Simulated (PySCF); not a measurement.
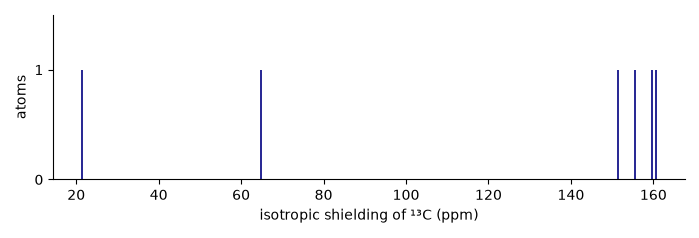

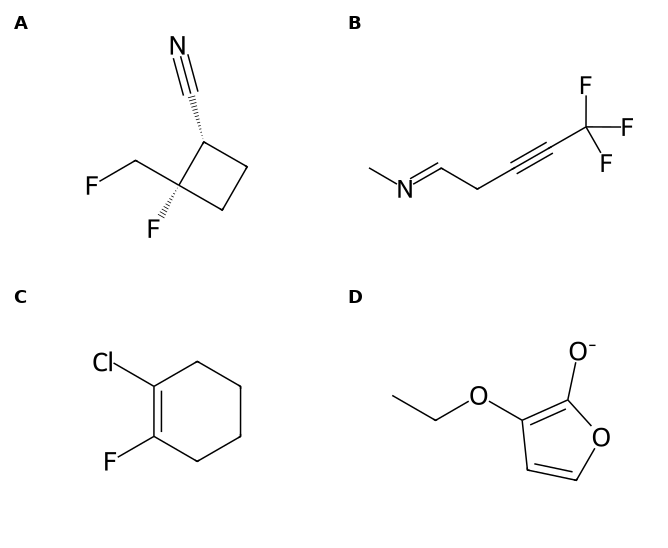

The sticks are computed shieldings of one of the molecules, for one fixed geometry (GFN2-xTB) with near-equal lines merged to their mean. Low shielding means a high chemical shift. Method: GIAO PBE0/pcSseg-1 NMR shielding, non-relativistic, gas phase (PySCF 2.14.0).

Which molecule gives this pattern?

Answer. C, `FC1=C(Cl)CCCC1`. Its 6 C atoms give lines at 21.4, 64.8, 151.3, 155.5, 159.6, 160.6 ppm.

Time and hardware: 4 timed runs behind this (PBE0/pcSseg-1 NMR shielding; inputs of 16 atoms) took 27 to 32 s of wall time each, on one thread (processor not recorded).
